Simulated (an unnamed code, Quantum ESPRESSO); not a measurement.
# Mode couplings of HfMo in the B2 ordering in a second program, part 4 of 7

Each step names its level of theory.

So far, highest frequency, solved or plainly interpolated (cm⁻¹): step 4 (second program, linear response: Fermi–Dirac smearing of …) 175. The relaxed cell has a = 3.324 Å (conventional setting).

The structure was built from a prototype and need not be the compound's stable phase.

## Step 6: Second program, linear response: Fermi–Dirac smearing of 0.1 eV (run 2)

Level of this step: DFT PBE, scalar-relativistic, plane waves, GBRV ultrasoft pseudopotentials (Quantum ESPRESSO).

ph.x gives each mode's frequency and linewidth; λ of a mode follows from Gaussian double-delta sums over the k mesh, here at four widths.

The input, ph.in:

```
phonons and couplings
&inputph
   prefix = 'x'
   outdir = './tmp'
   tr2_ph = 1.0d-15
   fildyn = 'x.dyn'
   fildvscf = 'dvscf'
   ldisp = .true.
   nq1 = 2
   nq2 = 2
   nq3 = 2
   electron_phonon = 'simple'
   el_ph_ngauss = 0
   el_ph_sigma = 0.00734986
   el_ph_nsigma = 4
   alpha_mix(1) = 0.5
   amass(1) = 178.49
   amass(2) = 95.95
/
```

Run with:

```sh
OMP_NUM_THREADS=1 mpirun -n 4 ph.x -nk 4 -in ph.in > ph.x.log
```

Log:

```text
[banner, memory and clock lines left out]
Program PHONON v.7.5

     ./tmp/x.save/

     IMPORTANT: XC functional enforced from input :
     Exchange-correlation= PBE
                           (   1   4   3   4   0   0   0)
     Any further DFT definition will be discarded
     Please, verify this is what you really want

     G-vector sticks info

     Check: negative core charge=   -0.000002

     negative rho (up, down):  1.118E-01 0.000E+00
     Reading collected, re-writing distributed wavefunctions in ./tmp/

     Dynamical matrices for ( 2, 2, 2)  uniform grid of q-points
     (   4 q-points):
       N         xq(1)         xq(2)         xq(3)
       1   0.000000000   0.000000000   0.000000000
       2   0.000000000   0.000000000  -0.500000000
       3   0.000000000  -0.500000000  -0.500000000
       4  -0.500000000  -0.500000000  -0.500000000

     Number and degeneracy of irreps per q-point
       N         xq(1)         xq(2)         xq(3)   N irreps
       1   0.000000000   0.000000000   0.000000000       2
        3   3
       2   0.000000000   0.000000000  -0.500000000       4
        1   2   1   2
       3   0.000000000  -0.500000000  -0.500000000       4
        1   1   2   2
       4  -0.500000000  -0.500000000  -0.500000000       2
        3   3

     Saving dvscf to file. Distribute only q points, not irreducible representations.

     Calculation of q =    0.0000000   0.0000000   0.0000000

     phonons and couplings

     bravais-lattice index     =            1
     lattice parameter (alat)  =       6.2814  a.u.
     unit-cell volume          =     247.8419 (a.u.)^3
     number of atoms/cell      =            2
     number of atomic types    =            2
     kinetic-energy cut-off    =      35.0000  Ry
     charge density cut-off    =     280.0000  Ry
     convergence threshold     =      1.0E-15
     beta                      =       0.5000
     number of iterations used =            4
     Exchange-correlation= PBE
                           (   1   4   3   4   0   0   0)

     celldm(1)=    6.28143  celldm(2)=    0.00000  celldm(3)=    0.00000
     celldm(4)=    0.00000  celldm(5)=    0.00000  celldm(6)=    0.00000

     crystal axes: (cart. coord. in units of alat)
               a(1) = (  1.0000  0.0000  0.0000 )
               a(2) = (  0.0000  1.0000  0.0000 )
               a(3) = (  0.0000  0.0000  1.0000 )

     reciprocal axes: (cart. coord. in units 2 pi/alat)
               b(1) = (  1.0000  0.0000  0.0000 )
               b(2) = (  0.0000  1.0000  0.0000 )
               b(3) = (  0.0000  0.0000  1.0000 )

     Atoms inside the unit cell:

     Cartesian axes

     site n.  atom      mass           positions (alat units)
        1  Hf    178.4900   tau(    1) = (    0.00000    0.00000    0.00000  )
        2  Mo     95.9500   tau(    2) = (    0.50000    0.50000    0.50000  )

     Computing dynamical matrix for
                    q = (   0.0000000   0.0000000   0.0000000 )

     49 Sym.Ops. (with q -> -q+G )

     G cutoff =  279.8432  (  19549 G-vectors)     FFT grid: ( 36, 36, 36)
     G cutoff =  139.9216  (   6931 G-vectors)  smooth grid: ( 24, 24, 24)

     number of k points=    20  Fermi-Dirac smearing, width (Ry)=  0.0073

     PseudoPot. # 1 for Hf read from file:
     ./pseudo/Hf.upf
     Pseudo is Ultrasoft + core correction, Zval = 12.0
     Using radial grid of  921 points,  8 beta functions with:
                l(1) =   0
                l(2) =   0
                l(3) =   0
                l(4) =   1
                l(5) =   1
                l(6) =   2
                l(7) =   2
                l(8) =   3
     Q(r) pseudized with  6 coefficients,  rinner =    1.200   1.200   1.200
                                                       1.200   1.200   1.200
                                                       1.200

     PseudoPot. # 2 for Mo read from file:
     ./pseudo/Mo.upf
     Pseudo is Ultrasoft + core correction, Zval = 14.0
     Using radial grid of  889 points,  6 beta functions with:
                l(1) =   0
                l(2) =   0
                l(3) =   1
                l(4) =   1
                l(5) =   2
                l(6) =   2
     Q(r) pseudized with  6 coefficients,  rinner =    1.000   1.000   1.000
                                                       1.000   1.000

     Mode symmetry, O_h (m-3m)  point group:

     Atomic displacements:
     There are    2 irreducible representations

     Representation     1      3 modes -  To be done

     Representation     2      3 modes -  To be done

     Alpha used in Ewald sum =   2.7000

     negative rho (up, down):  1.118E-01 0.000E+00

     Representation #   1 modes #   1   2   3

     Self-consistent Calculation

     Pert. #  1: Fermi energy shift (Ry) =     0.0000E+00     0.0000E+00
     Pert. #  2: Fermi energy shift (Ry) =     0.0000E+00     0.0000E+00
     Pert. #  3: Fermi energy shift (Ry) =     0.0000E+00     0.0000E+00

      thresh= 1.000E-02 alpha_mix =  0.500 |ddv_scf|^2 =  4.727E-06

     Pert. #  1: Fermi energy shift (Ry) =     0.0000E+00     0.0000E+00
     Pert. #  2: Fermi energy shift (Ry) =     0.0000E+00     0.0000E+00
     Pert. #  3: Fermi energy shift (Ry) =     0.0000E+00     0.0000E+00

      thresh= 2.174E-04 alpha_mix =  0.500 |ddv_scf|^2 =  9.998E-08

     Pert. #  1: Fermi energy shift (Ry) =     0.0000E+00     0.0000E+00
     Pert. #  2: Fermi energy shift (Ry) =     0.0000E+00     0.0000E+00
     Pert. #  3: Fermi energy shift (Ry) =     0.0000E+00     0.0000E+00

      thresh= 3.162E-05 alpha_mix =  0.500 |ddv_scf|^2 =  3.069E-09

     Pert. #  1: Fermi energy shift (Ry) =     0.0000E+00     0.0000E+00
     Pert. #  2: Fermi energy shift (Ry) =     0.0000E+00     0.0000E+00
     Pert. #  3: Fermi energy shift (Ry) =     0.0000E+00     0.0000E+00

      thresh= 5.540E-06 alpha_mix =  0.500 |ddv_scf|^2 =  1.411E-10

     Pert. #  1: Fermi energy shift (Ry) =     0.0000E+00     0.0000E+00
     Pert. #  2: Fermi energy shift (Ry) =     0.0000E+00     0.0000E+00
     Pert. #  3: Fermi energy shift (Ry) =     0.0000E+00     0.0000E+00

      thresh= 1.188E-06 alpha_mix =  0.500 |ddv_scf|^2 =  7.004E-13

     Pert. #  1: Fermi energy shift (Ry) =     0.0000E+00     0.0000E+00
[...]
thresh= 8.369E-08 alpha_mix =  0.500 |ddv_scf|^2 =  2.955E-14

[...]
thresh= 1.719E-08 alpha_mix =  0.500 |ddv_scf|^2 =  1.661E-15

[...]
thresh= 4.076E-09 alpha_mix =  0.500 |ddv_scf|^2 =  2.125E-17

     End of self-consistent calculation

     Convergence has been achieved

     Representation #   2 modes #   4   5   6

     Self-consistent Calculation

[...]
k =-0.3333-0.1667-1.0000 (   860 PWs)   bands (ev):

[...]
k = 0.1667-0.5000-0.5000 (   860 PWs)   bands (ev):

[...]
k =-0.3333-1.0000-1.0000 (   868 PWs)   bands (ev):

[...]
k = 0.3333 0.3333 0.3333 (   862 PWs)   bands (ev):

[...]
22.5494  22.5494  24.6954  27.4188  29.0842  29.0842  29.7999

          k =-0.1667-0.1667-0.1667 (   868 PWs)   bands (ev):

[...]
20.9012  22.4109  22.4109  27.8733  28.3863  28.3863  33.7112

          k = 0.3333 0.3333-0.5000 (   876 PWs)   bands (ev):

[...]
22.4967  23.6400  26.3046  26.3784  27.9848  28.0584  30.4717

          k =-0.1667-0.1667-1.0000 (   859 PWs)   bands (ev):

[...]
21.1487  21.2362  24.1899  26.0487  27.8956  29.5909  32.6243

          k = 0.3333-0.5000-0.5000 (   884 PWs)   bands (ev):

   -43.4348 -42.6104 -16.8264 -16.8264 -16.7712 -12.2907 -12.2907 -12.2376
    15.2884  15.8020  15.8744  15.8744  17.4695  17.4695  20.1533  20.3911
    23.1693  24.1201  26.2228  26.8590  27.3168  27.3168  30.5401

          k =-0.1667-1.0000-1.0000 (   860 PWs)   bands (ev):

   -43.4772 -42.6207 -16.7411 -16.6994 -16.6994 -12.1142 -12.0342 -12.0342
    11.2738  14.2194  14.3400  17.7145  17.7145  18.0009  20.3389  21.3815
    22.2921  22.2921  23.6741  24.8996  28.7137  28.7137  32.7467

          k =-0.5000-0.5000-0.5000 (   912 PWs)   bands (ev):

   -43.4321 -42.6078 -16.8096 -16.8096 -16.8096 -12.3084 -12.3084 -12.3084
    16.0162  16.0162  16.0162  16.8241  16.8241  16.8241  20.1791  20.1791
    24.1718  24.1718  25.6798  25.7359  28.4436  28.4436  28.4436

          k =-1.0000-1.0000-1.0000 (   847 PWs)   bands (ev):

   -43.4845 -42.6181 -16.7087 -16.7087 -16.7087 -12.0287 -12.0287 -12.0287
    10.7032  13.9216  13.9216  17.7938  17.7938  17.7938  21.1433  21.1433
    24.1478  24.1478  24.1478  26.2532  26.2532  26.2532  34.3472

     the Fermi energy is    17.3980 ev

     Writing config to output data dir ./tmp/_ph0/x.q_4/x.save/ :
     XML data file

     phonons and couplings

     bravais-lattice index     =            1
     lattice parameter (alat)  =       6.2814  a.u.
     unit-cell volume          =     247.8419 (a.u.)^3
     number of atoms/cell      =            2
     number of atomic types    =            2
     kinetic-energy cut-off    =      35.0000  Ry
     charge density cut-off    =     280.0000  Ry
     convergence threshold     =      1.0E-15
     beta                      =       0.5000
     number of iterations used =            4
     Exchange-correlation= PBE
                           (   1   4   3   4   0   0   0)

     celldm(1)=    6.28143  celldm(2)=    0.00000  celldm(3)=    0.00000
     celldm(4)=    0.00000  celldm(5)=    0.00000  celldm(6)=    0.00000

     crystal axes: (cart. coord. in units of alat)
               a(1) = (  1.0000  0.0000  0.0000 )
               a(2) = (  0.0000  1.0000  0.0000 )
               a(3) = (  0.0000  0.0000  1.0000 )

     reciprocal axes: (cart. coord. in units 2 pi/alat)
               b(1) = (  1.0000  0.0000  0.0000 )
               b(2) = (  0.0000  1.0000  0.0000 )
               b(3) = (  0.0000  0.0000  1.0000 )

     Atoms inside the unit cell:

     Cartesian axes

     site n.  atom      mass           positions (alat units)
        1  Hf    178.4900   tau(    1) = (    0.00000    0.00000    0.00000  )
        2  Mo     95.9500   tau(    2) = (    0.50000    0.50000    0.50000  )

     Computing dynamical matrix for
                    q = (  -0.5000000  -0.5000000  -0.5000000 )

     49 Sym.Ops. (with q -> -q+G )

     G cutoff =  279.8432  (  19549 G-vectors)     FFT grid: ( 36, 36, 36)
     G cutoff =  139.9216  (   6931 G-vectors)  smooth grid: ( 24, 24, 24)

     number of k points=    40  Fermi-Dirac smearing, width (Ry)=  0.0073

     PseudoPot. # 1 for Hf read from file:
     ./pseudo/Hf.upf
     Pseudo is Ultrasoft + core correction, Zval = 12.0
     Using radial grid of  921 points,  8 beta functions with:
[...]
l(7) =   2
                l(8) =   3
     Q(r) pseudized with  6 coefficients,  rinner =    1.200   1.200   1.200
                                                       1.200   1.200   1.200
                                                       1.200

     PseudoPot. # 2 for Mo read from file:
     ./pseudo/Mo.upf
     Pseudo is Ultrasoft + core correction, Zval = 14.0
     Using radial grid of  889 points,  6 beta functions with:
                l(1) =   0
                l(2) =   0
                l(3) =   1
                l(4) =   1
                l(5) =   2
                l(6) =   2
     Q(r) pseudized with  6 coefficients,  rinner =    1.000   1.000   1.000
                                                       1.000   1.000

     Mode symmetry, O_h (m-3m)  point group:

     Atomic displacements:
     There are    2 irreducible representations

     Representation     1      3 modes -  To be done

     Representation     2      3 modes -  To be done

     Alpha used in Ewald sum =   2.7000

     negative rho (up, down):  1.118E-01 0.000E+00

     Representation #   1 modes #   1   2   3

     Self-consistent Calculation

[...]
End of self-consistent calculation

     Convergence has been achieved

     Representation #   2 modes #   4   5   6

     Self-consistent Calculation

      thresh= 1.000E-02 alpha_mix =  0.500 |ddv_scf|^2 =  6.758E-06

      thresh= 2.600E-04 alpha_mix =  0.500 |ddv_scf|^2 =  6.531E-07

      thresh= 8.081E-05 alpha_mix =  0.500 |ddv_scf|^2 =  1.009E-08

      thresh= 1.004E-05 alpha_mix =  0.500 |ddv_scf|^2 =  1.034E-10

      thresh= 1.017E-06 alpha_mix =  0.500 |ddv_scf|^2 =  1.358E-12

      thresh= 1.165E-07 alpha_mix =  0.500 |ddv_scf|^2 =  1.158E-13

      thresh= 3.403E-08 alpha_mix =  0.500 |ddv_scf|^2 =  4.232E-15

      thresh= 6.505E-09 alpha_mix =  0.500 |ddv_scf|^2 =  7.592E-17

     End of self-consistent calculation

     Convergence has been achieved

     Number of q in the star =    1
     List of q in the star:
          1  -0.500000000  -0.500000000  -0.500000000

     Diagonalizing the dynamical matrix

     q = (   -0.500000000  -0.500000000  -0.500000000 )

 **************************************************************************
     freq (    1) =       4.038823 [THz] =     134.720630 [cm-1]
     freq (    2) =       4.038823 [THz] =     134.720630 [cm-1]
     freq (    3) =       4.038823 [THz] =     134.720630 [cm-1]
     freq (    4) =       4.103053 [THz] =     136.863123 [cm-1]
     freq (    5) =       4.103053 [THz] =     136.863123 [cm-1]
     freq (    6) =       4.103053 [THz] =     136.863123 [cm-1]
 **************************************************************************

     Mode symmetry, O_h (m-3m)  point group:

     freq (   1-   3) =        134.7  [cm-1]   --> T_1u G_15  G_4-
     freq (   4-   6) =        136.9  [cm-1]   --> T_2g G_25' G_5+

     Gaussian Broadening:   0.007 Ry, ngauss=   0
     DOS = 21.291969 states/spin/Ry/Unit Cell at Ef= 17.383839 eV
     double delta at Ef =680.602952
[...]
Gaussian Broadening:   0.015 Ry, ngauss=   0
     DOS = 21.962450 states/spin/Ry/Unit Cell at Ef= 17.390868 eV
     double delta at Ef =**********
[...]
Gaussian Broadening:   0.022 Ry, ngauss=   0
     DOS = 21.346665 states/spin/Ry/Unit Cell at Ef= 17.405278 eV
     double delta at Ef =920.755166
[...]
lambda(    5)=  0.2717   gamma=   93.24 GHz
     lambda(    6)=  0.2717   gamma=   93.24 GHz

     Gaussian Broadening:   0.029 Ry, ngauss=   0
     DOS = 20.649890 states/spin/Ry/Unit Cell at Ef= 17.423827 eV
     double delta at Ef =827.323841
     lambda(    1)=  0.0606   gamma=   19.48 GHz
     lambda(    2)=  0.0606   gamma=   19.48 GHz
     lambda(    3)=  0.0606   gamma=   19.48 GHz
     lambda(    4)=  0.2894   gamma=   96.06 GHz
     lambda(    5)=  0.2894   gamma=   96.06 GHz
     lambda(    6)=  0.2894   gamma=   96.06 GHz
```

Numbers from this step:

| Quantity | Value |
| --- | --- |
| highest frequency, solved or plainly interpolated | 175.0 cm⁻¹ |
| omega log against width | 12.47, 13, 13.26, 13.39 meV, at widths 0.1 to 0.4 eV |

As ph.x prints them, no sum rule imposed; at the zone centre the sum is no linewidth. Double-delta sums:

| q1 | q2 | q3 | star | mode | omega (meV) | lambda_q, sigma 0.1 eV | lambda_q, sigma 0.2 eV | lambda_q, sigma 0.3 eV | lambda_q, sigma 0.4 eV | half width at sigma 0.2 (meV) |
| --- | --- | --- | --- | --- | --- | --- | --- | --- | --- | --- |
| 0 | 0 | 0 | 1 | 1 | 0.7793 | 0 | 0 | 0 | 0 | 4.14e-5 |
| 0 | 0 | 0 | 1 | 2 | 0.7793 | 0 | 0 | 0 | 0 | 4.14e-5 |
| 0 | 0 | 0 | 1 | 3 | 0.7793 | 0 | 0 | 0 | 0 | 4.14e-5 |
| 0 | 0 | 0 | 1 | 4 | 21.7 | 5.00e-4 | 0.0573 | 0.0928 | 0.0952 | 0.1368 |
| 0 | 0 | 0 | 1 | 5 | 21.7 | 5.00e-4 | 0.0573 | 0.0928 | 0.0952 | 0.1368 |
| 0 | 0 | 0 | 1 | 6 | 21.7 | 5.00e-4 | 0.0573 | 0.0928 | 0.0952 | 0.1368 |
| 0 | 0 | 0.5 | 3 | 1 | 10.81 | 0.0888 | 0.1149 | 0.1312 | 0.1343 | 0.06807 |
| 0 | 0 | 0.5 | 3 | 2 | 10.81 | 0.0888 | 0.1149 | 0.1312 | 0.1343 | 0.06807 |
| 0 | 0 | 0.5 | 3 | 3 | 15.51 | 0.3181 | 0.2045 | 0.2072 | 0.2066 | 0.2495 |
| 0 | 0 | 0.5 | 3 | 4 | 15.51 | 0.3181 | 0.2045 | 0.2072 | 0.2066 | 0.2495 |
| 0 | 0 | 0.5 | 3 | 5 | 18.54 | 0.1546 | 0.1932 | 0.1904 | 0.1813 | 0.3368 |
| 0 | 0 | 0.5 | 3 | 6 | 18.8 | 0.0011 | 0.02 | 0.0403 | 0.0488 | 0.03577 |
| 0 | 0.5 | 0.5 | 3 | 1 | 9.979 | 0.8641 | 0.8134 | 0.6867 | 0.5927 | 0.4108 |
| 0 | 0.5 | 0.5 | 3 | 2 | 9.979 | 0.8641 | 0.8134 | 0.6867 | 0.5927 | 0.4108 |
| 0 | 0.5 | 0.5 | 3 | 3 | 13.44 | 0.0273 | 0.0895 | 0.0988 | 0.099 | 0.08205 |
| 0 | 0.5 | 0.5 | 3 | 4 | 18.58 | 0.148 | 0.2742 | 0.2521 | 0.2191 | 0.48 |
| 0 | 0.5 | 0.5 | 3 | 5 | 18.58 | 0.148 | 0.2742 | 0.2521 | 0.2191 | 0.48 |
| 0 | 0.5 | 0.5 | 3 | 6 | 21.64 | 0.116 | 0.113 | 0.1025 | 0.0924 | 0.2684 |
| 0.5 | 0.5 | 0.5 | 1 | 1 | 16.7 | 0.0354 | 0.0464 | 0.0531 | 0.0606 | 0.06559 |
| 0.5 | 0.5 | 0.5 | 1 | 2 | 16.7 | 0.0354 | 0.0464 | 0.0531 | 0.0606 | 0.06559 |
| 0.5 | 0.5 | 0.5 | 1 | 3 | 16.7 | 0.0354 | 0.0464 | 0.0531 | 0.0606 | 0.06559 |
| 0.5 | 0.5 | 0.5 | 1 | 4 | 16.97 | 0.052 | 0.2093 | 0.2717 | 0.2894 | 0.3056 |
| 0.5 | 0.5 | 0.5 | 1 | 5 | 16.97 | 0.052 | 0.2093 | 0.2717 | 0.2894 | 0.3056 |
| 0.5 | 0.5 | 0.5 | 1 | 6 | 16.97 | 0.052 | 0.2093 | 0.2717 | 0.2894 | 0.3056 |

Mean over the q mesh without its centre; few wavevectors enter, so none of the widths can be taken as converged. Coupling constant λ, lambda against Gaussian width:

| Gaussian width (eV) | coupling constant λ, lambda |
| --- | --- |
| 0.100 | 1.38 |
| 0.200 | 1.49 |
| 0.300 | 1.42 |
| 0.400 | 1.32 |

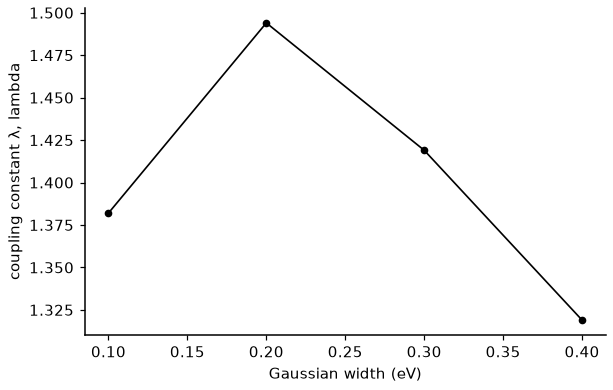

Coupling constant λ, lambda against Gaussian width.

λ runs from 1.38 at 0.1 eV to 1.32 at 0.4 eV.

[end of part 4 of 7]

[Logs are printed without paths, hosts, clocks, repeated set-up lines and the standing remarks that a program may print on its own settings, such as how far it seeks lower states.]

[Hosts, paths, dates, database ids (printed as entryN), source tags and the programs' standing remarks are cut or masked in the printed files.]
